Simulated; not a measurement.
# Dielectric response of CaO (110) films, part 5 of 7

How well do thin rocksalt CaO (110) films screen a perpendicular field?

Plane-wave DFT, PBE, built-in PAW (the session's first sound run).

So far, equivalent conductor thickness p/(ε₀AE) (Å): step 6 (response with the atoms held, 10 atoms, units 5) 7.49; step 14 (12 atoms, units 6) 8.67; step 19 (16 atoms, units 8) 11.2; step 22 (16 atoms, units 8, ions relaxed) 14.0; step 27 (18 atoms, units 9) 12.5.

**29. Single point on the relaxed film, 24 atoms, units 12**

The next thickness, treated alike, so that differences show the interior and the faces cancel.

File input.yaml:

```yaml
crystal:
  lattice:
    - [3.40118362, 0.0, 0.0]
    - [0.0, 4.81, 0.0]
    - [0.0, 0.0, 36.7065098963]
  atoms:
    - { symbol: Ca, position: [0.5, 0.5, 0.246513975] }
    - { symbol: O, position: [0.5, 0.0, 0.247338424] }
    - { symbol: Ca, position: [0.0, 0.0, 0.2881543925] }
    - { symbol: O, position: [0.0, 0.5, 0.2876358035] }
    - { symbol: Ca, position: [0.5, 0.5, 0.3374125573] }
    - { symbol: O, position: [0.5, 0.0, 0.3378890366] }
    - { symbol: Ca, position: [0.0, 0.0, 0.3830994977] }
    - { symbol: O, position: [0.0, 0.5, 0.3827665202] }
    - { symbol: Ca, position: [0.5, 0.5, 0.4301516931] }
    - { symbol: O, position: [0.5, 0.0, 0.430388105] }
    - { symbol: Ca, position: [0.0, 0.0, 0.4766227634] }
    - { symbol: O, position: [0.0, 0.5, 0.4764349011] }
    - { symbol: Ca, position: [0.5, 0.5, 0.5233772377] }
    - { symbol: O, position: [0.5, 0.0, 0.5235651047] }
    - { symbol: Ca, position: [0.0, 0.0, 0.5698483071] }
    - { symbol: O, position: [0.0, 0.5, 0.5696118978] }
    - { symbol: Ca, position: [0.5, 0.5, 0.6169005005] }
    - { symbol: O, position: [0.5, 0.0, 0.6172334779] }
    - { symbol: Ca, position: [0.0, 0.0, 0.6625874405] }
    - { symbol: O, position: [0.0, 0.5, 0.6621109609] }
    - { symbol: Ca, position: [0.5, 0.5, 0.7118456068] }
    - { symbol: O, position: [0.5, 0.0, 0.7123641961] }
    - { symbol: Ca, position: [0.0, 0.0, 0.7534860241] }
    - { symbol: O, position: [0.0, 0.5, 0.7526615763] }
kpoints:
  mp_grid: { grid: [8, 6, 1] }
hamiltonian:
  xc: pbe
scf:
  occupations: { method: fixed }
  convergence: { dr2_threshold: 1.0e-09 }
efield:
  axis: 3
  dipole_correction: true
  ramp_position: 0.97
  ramp_width: 0.06
output:
  eigenvalues: true
  write_potential: true
  write_density: true
  volumetric_format: npy
```

On the command line:

```
$ dft run input.yaml --threads 4 --pin off --max-ram 16384MiB --backend cpu --events-out ev --progress --plain --runs-dir out
```

Numbers of over 12 decimals in the logs are rounded to 6 here.

The program printed:

```text
[...]
Crystal: 24 atoms, lattice volume = 600.507 Å³
Basis set: ecut = 420 eV, 11693 PW (Γ)
Bands: 120, of which v1, the nominal top of the filled ones, is band 96 counted from 1 (95 counted from 0)
Symmetry: 4 space group operations
k-points: 20 of 48
[...]
k-point 0: bands = [... 92 lower, 2.5684, 2.5694, 2.9555, 2.9573, 5.2043, 5.2085, 6.1847, 6.4870, ... 20 higher]
  k-point 1: bands = [... 92 lower, 2.4294, 2.4467, 2.9192, 2.9206, 5.3511, 5.3542, 6.2969, 6.5911, ... 20 higher]
  k-point 2: bands = [... 92 lower, 2.3914, 2.3981, 2.8498, 2.8505, 5.6873, 5.6890, 6.6086, 6.8209, ... 20 higher]
  k-point 19: bands = [... 92 lower, 2.0810, 2.0810, 2.5021, 2.5021, 7.0378, 7.0378, 8.4154, 8.4154, ... 20 higher]
[key lines of the parts left out:]
SCF converged after 10 iterations
Free energy (F): -28649.650844 eV
Fermi energy:    2.957336 eV
Dipole field:    D = -0.000000 V/Å  (p = -0.000000 e·Å, saw-weighted, corrected)
Work function:   Φ+ = 3.6447 eV   Φ− = 3.6448 eV
```

It took 68 s on 4 threads of Arm Neoverse V2, shared host; peak memory 2.4 GiB.

The gap is 2.25 eV, with the valence edge 3.64 eV and the conduction edge 1.40 eV under the upper vacuum level.

**30. Single point, 24 atoms, units 12, field 0.05 V/Å**

input.yaml, as its differences from that of step 29:

```diff
@@ -36,3 +36,3 @@
   occupations: { method: fixed }
-  convergence: { dr2_threshold: 1.0e-09 }
+  convergence: { dr2_threshold: 1.0e-10 }
 efield:
@@ -42,4 +42,4 @@
   ramp_width: 0.06
+  amplitude: 0.05
 output:
-  eigenvalues: true
   write_potential: true
```

The program printed:

```text
[...]
Crystal: 24 atoms, lattice volume = 600.507 Å³
Basis set: ecut = 420 eV, 11693 PW (Γ)
Bands: 120, of which v1, the nominal top of the filled ones, is band 96 counted from 1 (95 counted from 0)
Symmetry: 4 space group operations
k-points: 20 of 48
[...]
k-point 0: bands = [... 92 lower, 2.5483, 2.6832, 2.8409, 3.0721, 5.0322, 5.3773, 6.1730, 6.4333, ... 20 higher]
  k-point 1: bands = [... 92 lower, 2.3628, 2.5400, 2.8042, 3.0356, 5.1785, 5.5238, 6.2840, 6.5712, ... 20 higher]
  k-point 2: bands = [... 92 lower, 2.2943, 2.4988, 2.7342, 2.9661, 5.5189, 5.8549, 6.5866, 6.8275, ... 20 higher]
  k-point 19: bands = [... 92 lower, 1.9638, 2.1981, 2.3794, 2.6243, 6.9019, 7.1732, 8.2699, 8.3735, ... 20 higher]
[key lines of the parts left out:]
SCF converged after 15 iterations
Free energy (F): -28649.652681 eV
Fermi energy:    3.072072 eV
Dipole field:    D = 0.022139 V/Å  (p = 0.073472 e·Å, saw-weighted, corrected)
```

The job ended after 85 s (4 threads; peak memory 2.4 GiB; 5.6 min of CPU time).

The dipole is 0.0735 e·Å, and the gap on the mesh 1.960 eV.

**31. Atoms held, 24 atoms, units 12, field -0.05 V/Å**

input.yaml, as its differences from that of step 30:

```diff
@@ -42,3 +42,3 @@
   ramp_width: 0.06
-  amplitude: 0.05
+  amplitude: -0.05
 output:
```

The program printed:

```text
[...]
Crystal: 24 atoms, lattice volume = 600.507 Å³
Basis set: ecut = 420 eV, 11693 PW (Γ)
Bands: 120, of which v1, the nominal top of the filled ones, is band 96 counted from 1 (95 counted from 0)
Symmetry: 4 space group operations
k-points: 20 of 48
[...]
k-point 0: bands = [... 92 lower, 2.5483, 2.6832, 2.8409, 3.0721, 5.0322, 5.3773, 6.1730, 6.4333, ... 20 higher]
  k-point 1: bands = [... 92 lower, 2.3628, 2.5400, 2.8042, 3.0356, 5.1785, 5.5238, 6.2840, 6.5712, ... 20 higher]
  k-point 2: bands = [... 92 lower, 2.2943, 2.4988, 2.7342, 2.9661, 5.5189, 5.8549, 6.5866, 6.8275, ... 20 higher]
  k-point 19: bands = [... 92 lower, 1.9638, 2.1981, 2.3794, 2.6243, 6.9019, 7.1732, 8.2699, 8.3735, ... 20 higher]
[key lines of the parts left out:]
SCF converged after 15 iterations
Free energy (F): -28649.652681 eV
Fermi energy:    3.072070 eV
Dipole field:    D = -0.022140 V/Å  (p = -0.073473 e·Å, saw-weighted, corrected)
```

Wall time 83 s (4 threads); peak memory 2.4 GiB; 5.5 min of CPU time.

The dipole is -0.0735 e·Å, and the gap on the mesh 1.960 eV.

**32. Response with the atoms held, 24 atoms, units 12**

This step: plane-wave DFT, PBE, built-in PAW; response to a field along the normal, atoms held.

Local field over the applied field, running mean. From the potentials at -0.05 and 0.05 V/Å; running mean over 1.701 Å, taken twice. The local field over applied field by z:

| z (Å) | local field over applied field |
| --- | --- |
| 5.0 | 0.989 |
| 7.5 | 0.659 |
| 10.0 | 0.193 |
| 12.5 | 0.264 |
| 15.0 | 0.269 |
| 17.5 | 0.263 |
| 20.0 | 0.260 |
| 22.5 | 0.261 |
| 25.0 | 0.285 |
| 27.5 | 0.208 |
| 30.0 | 0.856 |

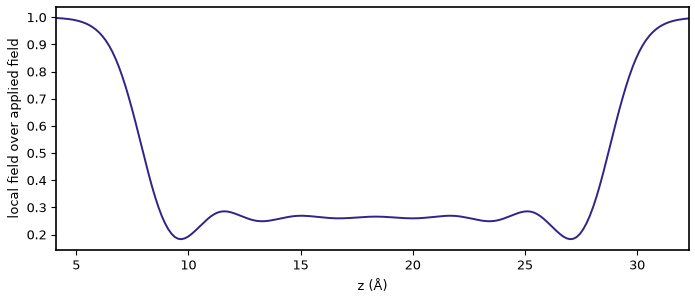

Local field over applied field, plotted against z.

The induced dipole is that of a conductor 16.25 Å thick.

**33. Relaxing in the field, 24 atoms, units 12, field 0.05 V/Å**

This step: plane-wave DFT, PBE, built-in PAW.

The same pair of relaxations in the field for this thickness.

input.yaml, as its differences from that of step 31:

```diff
@@ -42,3 +42,6 @@
   ramp_width: 0.06
-  amplitude: -0.05
+  amplitude: 0.05
+relax:
+  f_tol: 0.0006
+  max_steps: 70
 output:
```

The program printed:

```text
[...]
Crystal: 24 atoms, lattice volume = 600.507 Å³
Basis set: ecut = 420 eV, 11693 PW (Γ), exchange–correlation on 48×72×500 points (8 copies of the dense FFT grid, shifted against one another)
Bands: 120, of which v1, the nominal top of the filled ones, is band 96 counted from 1 (95 counted from 0)
Symmetry: 4 space group operations
k-points: 20 of 48
[...]
- { symbol: O, position: [0.0, 0.5, 0.569579] }
    - { symbol: Ca, position: [0.5, 0.5, 0.616933] }
    - { symbol: O, position: [0.5, 0.0, 0.617200] }
    - { symbol: Ca, position: [0.0, 0.0, 0.662627] }
    - { symbol: O, position: [0.0, 0.5, 0.662065] }
    - { symbol: Ca, position: [0.5, 0.5, 0.711860] }
    - { symbol: O, position: [0.5, 0.0, 0.712355] }
    - { symbol: Ca, position: [0.0, 0.0, 0.753535] }
    - { symbol: O, position: [0.0, 0.5, 0.752599] }
[key lines of the parts left out:]
SCF converged after 5 iterations
Free energy (F): -28649.652993 eV
Fermi energy:    2.981415 eV
Dipole field:    D = 0.027865 V/Å  (p = 0.092473 e·Å, saw-weighted, corrected)
```

Elapsed: 3.4 min, on 4 threads; peak memory 1.9 GiB.

The relaxation took 5 steps and lowered the energy by 4.8e-4 eV; the largest force on the free atoms ends at 3.0e-4 eV/Å.

The dipole is 0.0925 e·Å, and the gap on the mesh 2.155 eV.

**34. Field on, atoms free, 24 atoms, units 12, field -0.05 V/Å**

The opposite sign, again from the field-free geometry; the difference of the two cancels what relaxes without a field.

input.yaml, as its differences from that of step 33:

```diff
@@ -42,3 +42,3 @@
   ramp_width: 0.06
-  amplitude: 0.05
+  amplitude: -0.05
 relax:
```

The program printed:

```text
[...]
Crystal: 24 atoms, lattice volume = 600.507 Å³
Basis set: ecut = 420 eV, 11693 PW (Γ), exchange–correlation on 48×72×500 points (8 copies of the dense FFT grid, shifted against one another)
Bands: 120, of which v1, the nominal top of the filled ones, is band 96 counted from 1 (95 counted from 0)
Symmetry: 4 space group operations
k-points: 20 of 48
[...]
- { symbol: O, position: [0.0, 0.5, 0.569656] }
    - { symbol: Ca, position: [0.5, 0.5, 0.616878] }
    - { symbol: O, position: [0.5, 0.0, 0.617252] }
    - { symbol: Ca, position: [0.0, 0.0, 0.662536] }
    - { symbol: O, position: [0.0, 0.5, 0.662163] }
    - { symbol: Ca, position: [0.5, 0.5, 0.711829] }
    - { symbol: O, position: [0.5, 0.0, 0.712367] }
    - { symbol: Ca, position: [0.0, 0.0, 0.753429] }
    - { symbol: O, position: [0.0, 0.5, 0.752722] }
[key lines of the parts left out:]
SCF converged after 6 iterations
Free energy (F): -28649.652993 eV
Fermi energy:    2.981571 eV
Dipole field:    D = -0.027855 V/Å  (p = -0.092440 e·Å, saw-weighted, corrected)
```

It took 2.9 min on 4 threads; peak memory 1.9 GiB; 12 min of CPU time.

The relaxation took 4 steps and lowered the energy by 4.8e-4 eV; the largest force on the free atoms ends at 5.4e-4 eV/Å.

The dipole is -0.0924 e·Å, and the gap on the mesh 2.154 eV.

**35. Response with the atoms relaxed, 24 atoms, units 12**

This step: plane-wave DFT, PBE, built-in PAW; response to a field along the normal, atoms relaxed.

The local field over applied field oscillates, so the rows of the table below give means over windows of 2.5 Å about each position, cut where the curve ends. Its maxima inside the range that stand out by 2 % of the span (Å: value): 11.2: 0.171, 14.5: 0.0999, 18.4: 0.0754, 22.2: 0.100, 25.5: 0.172. Its minima: 9.4: -0.0742, 12.9: -0.00220, 16.3: 0.0377, 20.4: 0.0370, 23.9: -0.00271, 27.3: -0.0746.

Local field over the applied field, running mean. From the potentials at -0.05 and 0.05 V/Å; running mean over 1.701 Å, taken twice. The local field over applied field by z; means over each step:

| z (Å) | local field over applied field |
| --- | --- |
| 5.0 | 0.980 |
| 7.5 | 0.553 |
| 10.0 | 0.0419 |
| 12.5 | 0.0516 |
| 15.0 | 0.0725 |
| 17.5 | 0.0608 |
| 20.0 | 0.0514 |
| 22.5 | 0.0701 |
| 25.0 | 0.0893 |
| 27.5 | 0.0493 |
| 30.0 | 0.802 |

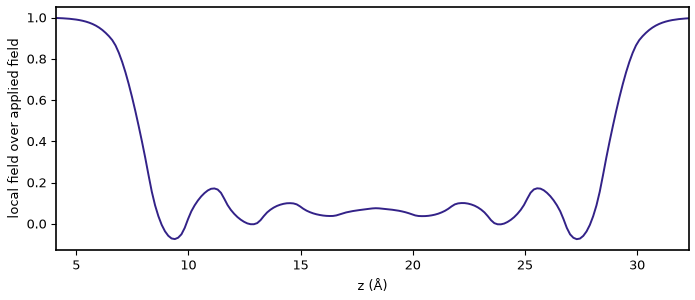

Local field over applied field against z.

The induced dipole is that of a conductor 20.45 Å thick.

**36. Relaxation, 32 atoms, units 16**

This step: plane-wave DFT, PBE, built-in PAW.

System of this step: CaO (110), 16 units. The cell holds 32 atoms: 16 Ca and 16 O. Cell: a = 3.401 Å, b = 4.810 Å, c = 43.509 Å, α = 90.0°, β = 90.0°, γ = 90.0°. It derives from CaO (rocksalt CaO). Vacuum lies along c.

The next thickness, treated alike, so that differences show the interior and the faces cancel.

File input.yaml:

```yaml
crystal:
  lattice:
    - [3.40118362, 0.0, 0.0]
    - [0.0, 4.81, 0.0]
    - [0.0, 0.0, 43.5088771313]
  atoms:
    - { symbol: Ca, position: [0.5, 0.5, 0.2068543385] }
    - { symbol: O, position: [0.5, 0.0, 0.2068543385] }
    - { symbol: Ca, position: [0.0, 0.0, 0.2459404267] }
    - { symbol: O, position: [0.0, 0.5, 0.2459404267] }
    - { symbol: Ca, position: [0.5, 0.5, 0.2850265149] }
    - { symbol: O, position: [0.5, 0.0, 0.2850265149] }
    - { symbol: Ca, position: [0.0, 0.0, 0.3241126031] }
    - { symbol: O, position: [0.0, 0.5, 0.3241126031] }
    - { symbol: Ca, position: [0.5, 0.5, 0.3631986913] }
    - { symbol: O, position: [0.5, 0.0, 0.3631986913] }
    - { symbol: Ca, position: [0.0, 0.0, 0.4022847795] }
    - { symbol: O, position: [0.0, 0.5, 0.4022847795] }
    - { symbol: Ca, position: [0.5, 0.5, 0.4413708677] }
    - { symbol: O, position: [0.5, 0.0, 0.4413708677] }
    - { symbol: Ca, position: [0.0, 0.0, 0.4804569559] }
    - { symbol: O, position: [0.0, 0.5, 0.4804569559] }
    - { symbol: Ca, position: [0.5, 0.5, 0.5195430441] }
    - { symbol: O, position: [0.5, 0.0, 0.5195430441] }
    - { symbol: Ca, position: [0.0, 0.0, 0.5586291323] }
    - { symbol: O, position: [0.0, 0.5, 0.5586291323] }
    - { symbol: Ca, position: [0.5, 0.5, 0.5977152205] }
    - { symbol: O, position: [0.5, 0.0, 0.5977152205] }
    - { symbol: Ca, position: [0.0, 0.0, 0.6368013087] }
    - { symbol: O, position: [0.0, 0.5, 0.6368013087] }
    - { symbol: Ca, position: [0.5, 0.5, 0.6758873969] }
    - { symbol: O, position: [0.5, 0.0, 0.6758873969] }
    - { symbol: Ca, position: [0.0, 0.0, 0.7149734851] }
    - { symbol: O, position: [0.0, 0.5, 0.7149734851] }
    - { symbol: Ca, position: [0.5, 0.5, 0.7540595733] }
    - { symbol: O, position: [0.5, 0.0, 0.7540595733] }
    - { symbol: Ca, position: [0.0, 0.0, 0.7931456615] }
    - { symbol: O, position: [0.0, 0.5, 0.7931456615] }
kpoints:
  mp_grid: { grid: [8, 6, 1] }
hamiltonian:
  xc: pbe
scf:
  occupations: { method: fixed }
  convergence: { dr2_threshold: 1.0e-09 }
efield:
  axis: 3
  dipole_correction: true
  ramp_position: 0.97
  ramp_width: 0.06
relax:
  f_tol: 0.003
  max_steps: 100
output:
  write_potential: true
  write_density: true
  volumetric_format: npy
```

The program printed:

```text
[...]
Crystal: 32 atoms, lattice volume = 711.792 Å³
Basis set: ecut = 420 eV, 13863 PW (Γ), exchange–correlation on 48×72×600 points (8 copies of the dense FFT grid, shifted against one another)
Bands: 160, of which v1, the nominal top of the filled ones, is band 128 counted from 1 (127 counted from 0)
Symmetry: 4 space group operations
k-points: 20 of 48
[...]
- { symbol: Ca, position: [0.5, 0.5, 0.677327] }
    - { symbol: O, position: [0.5, 0.0, 0.677582] }
    - { symbol: Ca, position: [0.0, 0.0, 0.715863] }
    - { symbol: O, position: [0.0, 0.5, 0.715480] }
    - { symbol: Ca, position: [0.5, 0.5, 0.757425] }
    - { symbol: O, position: [0.5, 0.0, 0.757855] }
    - { symbol: Ca, position: [0.0, 0.0, 0.792551] }
    - { symbol: O, position: [0.0, 0.5, 0.791862] }
[key lines of the parts left out:]
SCF converged after 7 iterations
Free energy (F): -38200.538409 eV
Fermi energy:    3.783287 eV
Dipole field:    D = 0.000000 V/Å  (p = 0.000002 e·Å, saw-weighted, corrected)
Work function:   Φ+ = 3.6458 eV   Φ− = 3.6458 eV
```

It took 7.2 min on 4 threads; peak memory 2.9 GiB.

Running mean over 1.701 Å of the planar mean; the ramp of the sawtooth is left out. The electron's electrostatic potential energy less the highest filled level by z:

| z (Å) | electron's electrostatic potential energy less the highest filled level (eV) |
| --- | --- |
| 5.0 | 3.64 |
| 7.5 | 2.90 |
| 10.0 | -5.44 |
| 12.5 | -4.43 |
| 15.0 | -4.23 |
| 17.5 | -4.41 |
| 20.0 | -4.37 |
| 22.5 | -4.41 |
| 25.0 | -4.34 |
| 27.5 | -4.42 |
| 30.0 | -4.57 |
| 32.5 | -3.99 |
| 35.0 | -2.47 |
| 37.5 | 3.62 |

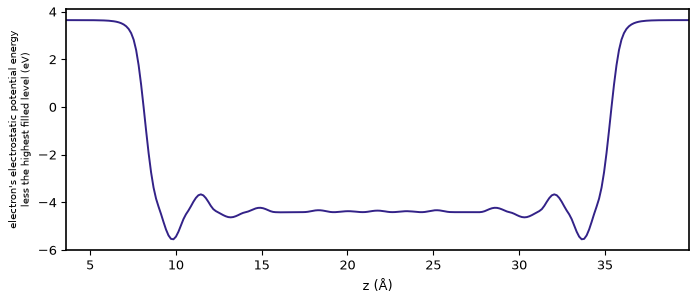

Electron's electrostatic potential energy less the highest filled level, plotted against z.

The relaxation took 6 steps and lowered the energy by 0.34 eV; the largest force on the free atoms ends at 8.5e-4 eV/Å.

The gap is 2.25 eV, with the valence edge 3.65 eV and the conduction edge 1.40 eV under the upper vacuum level.

**37. Comparing the runs**

Times are for 4 threads of Arm Neoverse V2, shared host. Results by setting:

| no. | units | gap by band count (eV) | ionisation energy, upper face (eV) | electron affinity, upper face (eV) | time | memory (GiB) |
| --- | --- | --- | --- | --- | --- | --- |
| 1 | 5 | 2.008 | 3.520 | 1.513 | 52 s | 0.87 |
| 2 | 6 | 2.224 | 3.640 | 1.416 | 66 s | 0.99 |
| 3 | 8 | 2.237 | 3.639 | 1.402 | 99 s | 1.2 |
| 4 | 9 | 2.233 | 3.638 | 1.405 | 2.2 min | 1.4 |
| 5 | 12 | 2.249 | 3.644 | 1.396 | 4 min | 2.0 |
| 6 | 16 | 2.251 | 3.646 | 1.395 | 7.2 min | 2.9 |

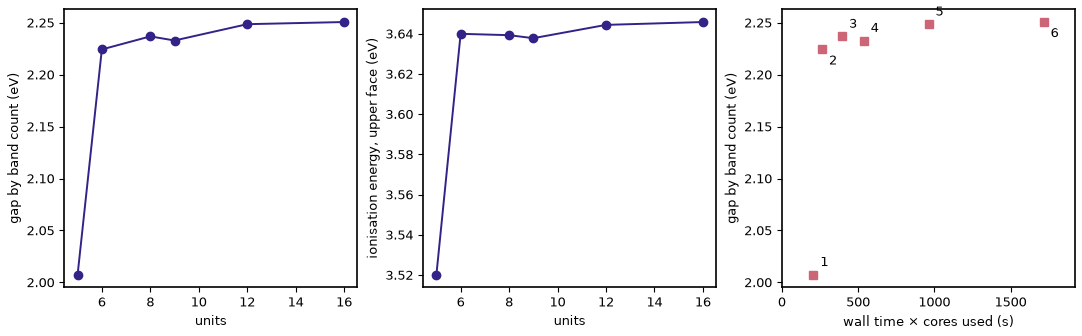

The series as plots; the last panel sets the first result against cost, with the runs numbered as in the table.

The valence density, planar mean (5) oscillates, so the rows of the table below give means over windows of 1.65 Å about each position, cut where the curve ends. Its maxima inside the range that stand out by 2 % of the span (Å: e/Å³): 9.1: 0.943, 10.6: 0.950, 12.4: 0.942, 14.2: 0.950, 15.7: 0.943. Its minima: 9.9: 0.342, 11.6: 0.213, 13.2: 0.213, 14.9: 0.342.

The runs together. The valence density, planar mean by z; means over each step:

| z (Å) | 5 (e/Å³) | 6 (e/Å³) | 8 (e/Å³) | 9 (e/Å³) | 12 (e/Å³) | 16 (e/Å³) |
| --- | --- | --- | --- | --- | --- | --- |
| 4.12 | 7.7e-6 | 7.2e-6 | 7.6e-6 | 7.6e-6 | 7.9e-6 | 8.4e-6 |
| 5.77 | 3.0e-4 | 2.9e-4 | 3.1e-4 | 3.1e-4 | 3.2e-4 | 3.4e-4 |
| 7.42 | 0.0215 | 0.0221 | 0.0233 | 0.0237 | 0.0253 | 0.0269 |
| 9.07 | 0.579 | 0.583 | 0.585 | 0.584 | 0.589 | 0.590 |
| 10.72 | 0.590 | 0.586 | 0.586 | 0.583 | 0.581 | 0.579 |
| 12.37 | 0.576 | 0.580 | 0.581 | 0.578 | 0.579 | 0.580 |
| 14.02 | 0.585 | 0.584 | 0.588 | 0.588 | 0.585 | 0.587 |
| 15.67 | 0.586 | 0.570 | 0.581 | 0.580 | 0.582 | 0.581 |
| 17.32 | 0.0262 | 0.599 | 0.588 | 0.579 | 0.583 | 0.581 |
| 18.97 | 3.4e-4 | 0.0327 | 0.562 | 0.585 | 0.577 | 0.581 |
| 20.62 | 8.7e-6 | 3.7e-4 | 0.614 | 0.555 | 0.578 | 0.578 |
| 22.27 | 0 | 9.1e-6 | 0.0493 | 0.618 | 0.570 | 0.574 |
| 23.92 | 0 | 0 | 5.1e-4 | 0.0626 | 0.589 | 0.575 |

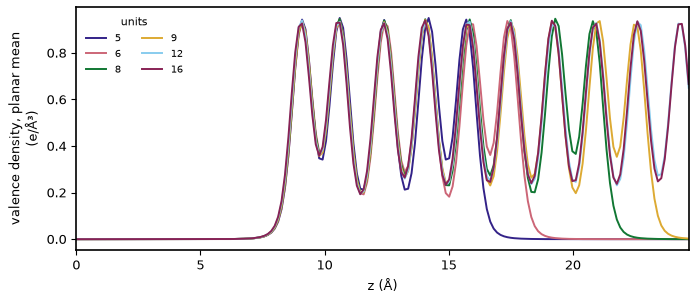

Valence density, planar mean, plotted against z.

[end of part 5 of 7]

[Logs are printed without paths, hosts, clocks, repeated set-up lines and the standing remarks that a program may print on its own settings, such as how far it seeks lower states.]

[Hosts, paths, dates, database ids (printed as entryN), source tags and the programs' standing remarks are cut or masked in the printed files.]

[Maps of the electrostatic potential energy from the program leave out the sawtooth potential of an applied field or a dipole correction, so their vacuum need not be flat; planar profiles and work functions include it.]
